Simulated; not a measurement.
Run report: GeSi, single-point calculation

System: GeSi (P6/mmm, 2 atoms in the cell).
Method: DFT, PBE, plane waves, PAW, no spin polarisation.

The structure was made by a generator, so it may or may not be a known phase.

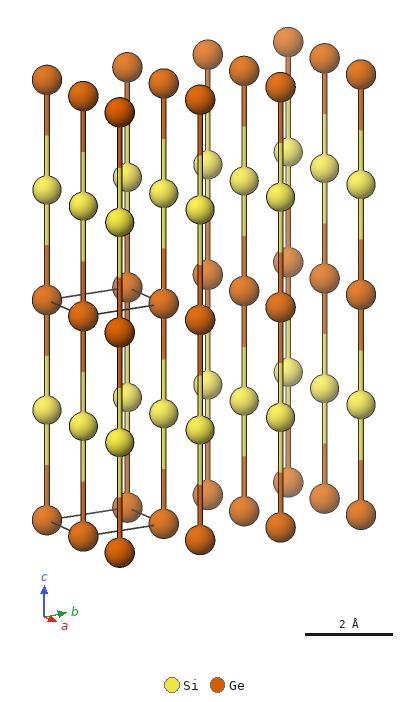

Figure 1. The input geometry (ball-and-stick view of the cell of the calculation, repeated 2 × 3 × 2, seen slightly off an axis).

## Input file
```yaml
crystal:
  lattice:
    - [2.7704193688, -2.9e-09, 0.0]
    - [-1.3852096819, 2.399253554, 0.0]
    - [0.0, 0.0, 5.1543756832]
  atoms:
    - { symbol: Si, position: [0.0, 0.0, 0.5] }
    - { symbol: Ge, position: [0.0, 0.0, 0.0] }
basis:
  ecutwfc: 420
  precision: f64
  ecutrho_ratio: 9
kpoints:
  mp_grid: { grid: [24, 24, 12] }
hamiltonian:
  xc: pbe
scf:
  occupations: { method: gaussian, width: 0.1 }
  eigensolver: { kind: davidson }
output:
  forces: true
  eigenvalues: true
  stress: true
```

Command:
```bash
dft run input.yaml --threads 1 --pin off --max-ram 2560MiB --backend cpu --events-out ev --progress --plain --runs-dir out
```

## The program's output
```
Engine: dft, x86_64-unknown-linux-gnu
Pseudopotentials: kind: paw
Pseudopotential: Si, paw, valence charge 4, recommended cutoff 420 eV (normal), Si.paw
Pseudopotential: Ge, paw, valence charge 14, recommended cutoff 420 eV (normal), Ge.paw
Functional definition: PBE
  parameter kappa = 0.804
  parameter beta = 0.06672455060314922
  exchange = pbe_x(kappa = kappa, mu = beta*pi^2/3)
  correlation = pbe_c(beta = beta)
Crystal: 2 atoms, lattice volume = 34.261 Å³
Basis set: ecut = 420 eV, 665 PW (Γ), exchange–correlation on 60×60×108 points (8 copies of the dense FFT grid, shifted against one another)
Bands: 13, of which v1, the nominal top of the filled ones, is band 9 counted from 1 (8 counted from 0)
Symmetry: 24 space group operations
Space group: P6/mmm (ITA 191), of the structure as read, at distance tolerance 3.2e-5 Å
k-points: 427 of 6912
Non-local potential: Si, projectors of the file, l = 0: 2, l = 1: 2, l = 2: 2
Non-local potential: Ge, projectors of the file, l = 0: 2, l = 1: 2, l = 2: 3, l = 3: 1
PAW form: soft (Blöchl's): semilocal exchange-correlation on the pseudo side does not see the compensation charge
PAW one-centre angular grid: Si, 110 points (default); XC on 64 Gauss nodes
PAW one-centre angular grid: Ge, 590 points (default); XC on 64 Gauss nodes
Initial density: superposition of atomic densities (neutral atoms: chi_scale 0, normalization atom), corrected by the library's trained network
Initial wavefunctions: pseudopotential atomic-orbital guess
Functional: x = pbe(κ = 0.804, μ = 0.2195149727645171), c = pbe(β = 0.06672455060314922)
SCF iter   1: F=—  HF=-4930.124292 eV  |F-HF|=—  |Δ(HF+E_count)|=         —  Δρ=1.18e-3  dr2=3.64e-4  ethr=1.77e-3  ⟨swp⟩=6.7  Hψ=23336  notcnv=2
preconditioner: auto → none  [metal: Δε(μ)=0.012 eV  Ē_g=20.503 eV  σ=0.100 eV  W_gap=0.07  n_scr=4 (ndim 8)  ℏωp=26.9 eV  f_vac=0.000  D(μ)=0.60/eV (n_scr^D=2)  sad-step TF]
SCF iter   2: F=—  HF=-4930.124439 eV  |F-HF|=—  |Δ(HF+E_count)|=   1.47e-4  Δρ=7.38e-4  dr2=1.79e-4  ethr=2.02e-6  ⟨swp⟩=3.1  Hψ=12822  notcnv=0  defer=29
iter 3 solved again at ethr=6.76e-8 eV; its pass at ethr=9.94e-7 eV (dr2=1.22e-5 eV) is discarded
SCF iter   3: F=—  HF=-4930.124454 eV  |F-HF|=—  |Δ(HF+E_count)|=   1.51e-5  Δρ=1.02e-4  dr2=1.22e-5  ethr=6.76e-8  ⟨swp⟩=2.1  Hψ=19810  notcnv=0  defer=5
SCF iter   4: F=—  HF=-4930.124450 eV  |F-HF|=—  |Δ(HF+E_count)|=   4.11e-6  Δρ=3.06e-5  dr2=1.08e-7  ethr=6.76e-8  ⟨swp⟩=2.9  Hψ=10245  notcnv=0  defer=3
iter 5 did not close the SCF: its close was put off for the readings that it lacked (scf_convergence_deferred on its scf_iter line)
SCF iter   5: F=-4930.124450 eV  HF=-4930.124450 eV  |F-HF|=4.97e-9  |Δ(HF+E_count)|=   3.57e-7  Δρ=5.06e-6  dr2=9.35e-9  ethr=6.02e-10  ⟨swp⟩=4.0  Hψ=14925  notcnv=0
SCF iter   6: F=-4930.124450 eV  HF=-4930.124450 eV  |F-HF|=6.18e-11  |Δ(HF+E_count)|=  6.38e-10  Δρ=2.04e-6  dr2=5.21e-10  ethr=5.20e-11  ⟨swp⟩=2.7  Hψ=9924  notcnv=0
the search or the solves at the SCF's close seem to have found levels that the self-consistency loop had missed (the run counts 4). By its estimate they hold under 1e-12 electrons; where the run keeps them, the occupations were computed again with them
SCF 1 converged in 6 iterations: F = -4930.124450 eV  dr2 = 5.21e-10
  Residual-converged pass: ⟨swp⟩=2.7  Hψ=9942  notcnv=0  max |occ|·‖R‖ = 6.7e-6 eV (tolerance 6.7e-6 eV)  dr2=5.33e-10  dr2_onsite=4.12e-10  max |Δocc| = 7.7e-9
  greatest PAW one-centre occupation: 0.998 electrons in one spin orbital (limit 2), on the Ge atom at site 1 (counted from 0), in its partial waves of l = 2
SCF converged after 6 iterations
Free energy (F): -4930.124450 eV
Harris-Foulkes:  -4930.124450 eV  (|F-HF|=6.18e-11)
Internal energy: -4930.121452 eV  (E = F + TS)
E sigma→0 (E₀):  -4930.122951 eV
Entropy (-TS):   -0.002998 eV (-1.499 meV/atom)
Fermi energy:    10.403367 eV
--- Per-component energies (eV) ---
  E_band       = -102.647288
  E_kinetic    = 150.810371
  E_local      = -2640.725276  (includes V_loc(G=0)·N_el)
  E_nonlocal   = 442.159698
  E_hartree    = 1184.237699
  E_xc         = -131.186171
  E_vxc        = -111.904450  (∫ρ·V_xc dr)
  E_paw        = -2530.226944  (= ΣΔE_a)
  E_vpaw       = -311.464224  (= ΣTr[D̂ρ^β])
  E_aug_tail   = 0.000006  (compensation charges beyond the density's cutoff)
  E_ewald      = -1405.190837
  E_smearing   = -0.002998  (= −TS)
  E_closure    = -0.000000  (closes the sum)
  Σ components = -4930.124450   (vs F -4930.124450, Δ=0.00e0)
--- Forces (eV/Å), atoms counted from 1 ---
  atom   1  Si     0.00000000    -0.00000000     0.00000000
  atom   2  Ge     0.00000000     0.00000000     0.00000000
  max |Σ_I F_I| component: 2.26e-32 eV/Å
--- Stress (GPa, compression-positive) ---
        0.010347       0.000000       0.000000
        0.000000       0.010347       0.000000
        0.000000       0.000000       0.012240
  P = ⅓ Tr σ = 0.0110 GPa (0.110 kbar)
--- Band table (eV; the first three rows and the last of 427) ---
  k-point 0: bands = ["-14.3271", "-14.3271", "-14.3021", "-14.1716", "-14.1716", "-3.1156", "1.3914", "3.9745", "17.7421", "19.1603", "19.1603", "19.2497", "22.5058"]
  k-point 1: bands = ["-14.3271", "-14.3271", "-14.3020", "-14.1716", "-14.1716", "-3.0797", "1.1350", "4.3066", "16.7799", "19.1931", "19.1931", "20.1722", "22.3862"]
  k-point 2: bands = ["-14.3271", "-14.3271", "-14.3017", "-14.1716", "-14.1716", "-2.9730", "0.5882", "5.0808", "15.3264", "19.2906", "19.2906", "21.4799", "22.0767"]
  k-point 426: bands = ["-14.2575", "-14.2575", "-14.2353", "-14.2353", "-14.1828", "4.7148", "5.6713", "7.6509", "7.6509", "7.7719", "7.7719", "15.6002", "15.9722"]
```

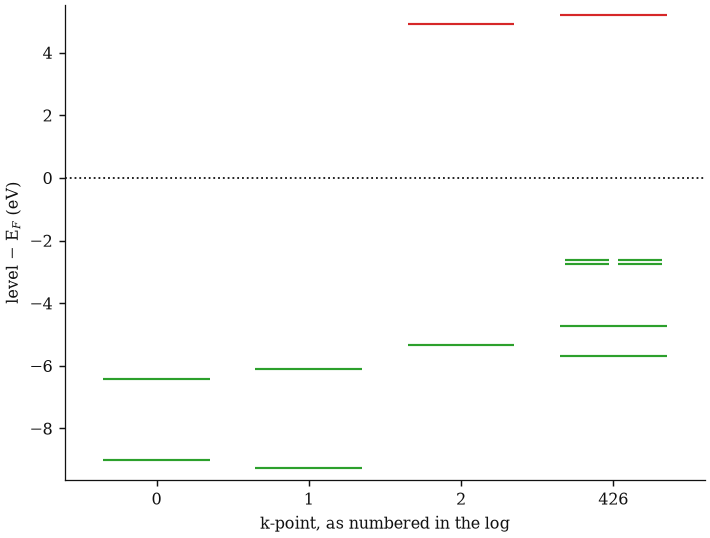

Figure 2. Kohn–Sham levels near the Fermi level (dotted) at the few k-points that the log prints; levels within 0.02 eV of each other stand side by side. The system is metallic on the full mesh.

## Results in brief

```csv
quantity,value
outcome,converged
space group (tolerance 0.01 Å),P6/mmm (191)
electrons treated,18
free energy,−4930.1245 eV
Fermi energy,10.403 eV
gap on the k-point mesh,none (metallic)
pressure,0.01 GPa
largest force (length of the vector),under 0.001 eV/Å
hardware,"1 thread of Intel Xeon (Sapphire Rapids), 32 GiB of memory available, shared host"
wall time,9.3 s
peak memory,0.48 GiB
```

Settings chosen away from the usual ones: scf.eigensolver.kind set to davidson; basis.precision set to f64; basis.ecutrho_ratio set to 9.
